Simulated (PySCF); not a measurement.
# doublet HI−: levels of theory compared

Aim: a comparison of 5 runs (UHF/3-21G, U-wB97M-V/def2-TZVPPD, UCAM-B3LYP/def2-TZVPPD, UM06-2X/def2-TZVPPD, UPBE0/def2-TZVPPD) of doublet HI−. 

The results are computed with PySCF 2.14.0.

1 further run of the same task is left out (set aside as unsound or not needed). Runs told in other sessions of the task aren't counted.

**1. The system as given**

HI−: 2 atoms, total charge -1, spin state doublet. As SMILES of the parent species, `I`. The coordinates come from a PBE0-D4/def2-TZVP relaxation. That shape belongs to the parent species and isn't relaxed for this state.

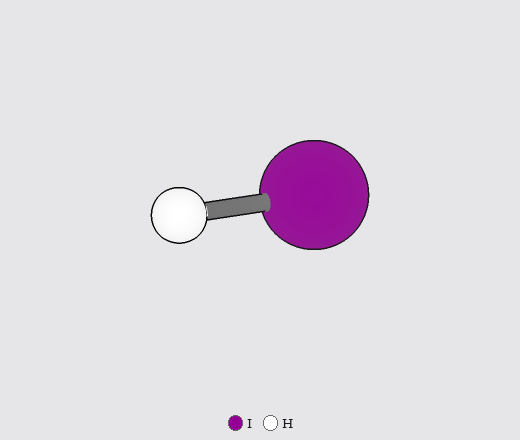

The structure, seen from a chosen angle (iodine purple, hydrogen white).

**2. A single-point energy at UHF/3-21G (run 1)**

job.py reads:

```python
from pyscf import gto

mol = gto.Mole()
mol.atom = '''
I     -1.292384     0.464495    -0.654223
H      1.292384    -0.464495     0.654223
'''
mol.spin = 1
mol.charge = -1
mol.unit = 'bohr'
mol.max_memory = 1860
mol.basis = '3-21g'
mol.verbose = 3
mol.build()

hf = mol.UHF()
hf.conv_tol = 1e-10
hf.kernel()
if not hf.converged:
    hf = hf.newton().run(hf.mo_coeff, hf.mo_occ)

e_tot = hf.e_tot
print('E = %.10f Eh' % e_tot)
```

Started as:

```bash
$ OMP_NUM_THREADS=1 python job.py
```

The program printed:

```text
converged SCF energy = -6887.77366150349  <S^2> = 0.75278014  2S+1 = 2.0027782
E = -6887.7736615035 Eh
```

Wall time 0.73 s (1 thread of Arm Neoverse V2, shared host); peak memory 0.12 GiB.

**3. The energy at U-wB97M-V/def2-TZVPPD (core potential) (run 2)**

job.py reads:

```python
from pyscf import gto, dft

mol = gto.M(
    atom=[
    ('I', (-0.683900, 0.245800, -0.346200)),
    ('H', (0.683900, -0.245800, 0.346200)),
],
    charge=-1,
    verbose=4,
    spin=1,
    ecp={'I': 'def2-svp'},
    basis='def2-tzvppd',
    max_memory=1860,
)

calc0 = dft.UKS(mol, xc='wb97m-v')
calc0.grids.level = 5
calc0.nlcgrids.level = 1
calc0.conv_tol = 1e-10
calc0.kernel()
if not calc0.converged:
    calc0 = calc0.newton().run(calc0.mo_coeff, calc0.mo_occ)

etot = calc0.e_tot
print(f'total energy: {etot:.8f} hartree')
```

Started as:

```bash
$ OMP_NUM_THREADS=1 python job.py
```

The program printed:

```text
PySCF version 2.14.0

[INPUT] num. atoms = 2
[INPUT] num. electrons = 27
[INPUT] charge = -1
[INPUT] spin (= nelec alpha-beta = 2S) = 1
[INPUT] symmetry False subgroup None
[INPUT] Mole.unit = angstrom
[INPUT] Symbol           X                Y                Z      unit          X                Y                Z       unit  Magmom
[INPUT]  1 I     -0.683900000000   0.245800000000  -0.346200000000 AA   -1.292383696590   0.464494681418  -0.654223184324 Bohr   0.0
[INPUT]  2 H      0.683900000000  -0.245800000000   0.346200000000 AA    1.292383696590  -0.464494681418   0.654223184324 Bohr   0.0

nuclear repulsion = 8.21725116847682
number of shells = 26
number of NR pGTOs = 123
number of NR cGTOs = 76
basis = def2-tzvppd
ecp = {'I': 'def2-svp'}

[... 44 lines left out ...]
WARN: HOMO -0.562916070995538 >= LUMO -0.56291607099554
[... 74 lines left out ...]
converged SCF energy = -298.248151213495  <S^2> = 0.75344573  2S+1 = 2.0034428
total energy: -298.24815121 hartree
```

It took 36 s on 1 thread of Arm Neoverse V2, shared host; peak memory 0.4 GiB.

Run 3 isn't shown in full; the table further down has it.

**4. A single-point energy at UM06-2X/def2-TZVPPD (core potential) (run 4)**

job.py reads:

```python
from pyscf import gto, dft

mol = gto.M(
    atom=[
    ('I', (-0.683900, 0.245800, -0.346200)),
    ('H', (0.683900, -0.245800, 0.346200)),
],
    basis='def2-tzvppd',
    charge=-1,
    spin=1,
    max_memory=1860,
    ecp={'I': 'def2-svp'},
    verbose=3,
)

calc0 = dft.UKS(mol, xc='m06-2x')
calc0.conv_tol = 1e-10
calc0.grids.level = 5
calc0.kernel()
if not calc0.converged:
    calc0 = calc0.newton().run(calc0.mo_coeff, calc0.mo_occ)

e_final = calc0.e_tot
print('E = %.10f Eh' % e_final)
```

Started as:

```bash
$ OMP_NUM_THREADS=1 python job.py
```

The program printed:

```text
WARN: HOMO -0.586587153664819 >= LUMO -0.586587153664816

converged SCF energy = -298.192567506067  <S^2> = 0.75319171  2S+1 = 2.0031892
E = -298.1925675061 Eh
```

Wall time 26 s (1 thread of Arm Neoverse V2, shared host); peak memory 0.4 GiB.

**5. The energy at UPBE0/def2-TZVPPD (core potential) (run 5)**

job.py reads:

```python
from pyscf import gto, dft

mol = gto.Mole()
mol.atom = '''
I     -1.292384     0.464495    -0.654223
H      1.292384    -0.464495     0.654223
'''
mol.unit = 'bohr'
mol.max_memory = 1860
mol.charge = -1
mol.spin = 1
mol.ecp = {'I': 'def2-svp'}
mol.basis = 'def2-tzvppd'
mol.verbose = 3
mol.build()

mf = dft.UKS(mol, xc='pbe0')
mf.conv_tol = 1e-10
mf.grids.level = 5
mf.kernel()
if not mf.converged:
    mf = mf.newton().run(mf.mo_coeff, mf.mo_occ)

etot = mf.e_tot
print('E = %.10f Eh' % etot)
```

Started as:

```bash
$ OMP_NUM_THREADS=1 python job.py
```

The program printed:

```text
WARN: HOMO -0.613040839051836 >= LUMO -0.613040839051832

converged SCF energy = -298.29137701903  <S^2> = 0.7531697  2S+1 = 2.0031672
E = -298.2913770190 Eh
```

Run time: 10 s. Hardware: 1 thread of Arm Neoverse V2, shared host; peak memory 0.35 GiB.

**6. All runs side by side**

```csv
run,level,core potential,integration grid,energy (Eh),HOMO energy (eV),LUMO energy (eV),⟨S²⟩,wall time
1,UHF/3-21G,–,–,-6887.773662,2.17,12.08,0.753,0.73 s
2,U-wB97M-V/def2-TZVPPD (core potential),def2-svp,5,-298.248151,1.07,4.18,0.753,36 s
3,UCAM-B3LYP/def2-TZVPPD (core potential),def2-svp,5,-298.281371,1.61,4.06,0.754,16 s
4,UM06-2X/def2-TZVPPD (core potential),def2-svp,5,-298.192568,1.80,3.10,0.753,26 s
5,UPBE0/def2-TZVPPD (core potential),def2-svp,5,-298.291377,2.34,3.50,0.753,10 s
```

**7. Outcome**

| quantity | value |
| --- | --- |
| run 5: total energy | -298.29138 Eh |
| run 5: HOMO energy (highest over α and β) | 2.34 eV |
| run 5: LUMO energy (lowest over α and β) | 3.50 eV |
| run 5: ⟨S²⟩ | 0.753 |

**Reading.** Totals of different functionals can't be ranked against each other. Some runs of one species differ in core potentials or relativity; totals across that change don't compare. In all runs the HOMO lies above zero, from self-interaction, a short basis or an electron that isn't bound. In run 1 relativity is left out where basis or elements ask for it. All runs together took 90 s, the longest 36 s.
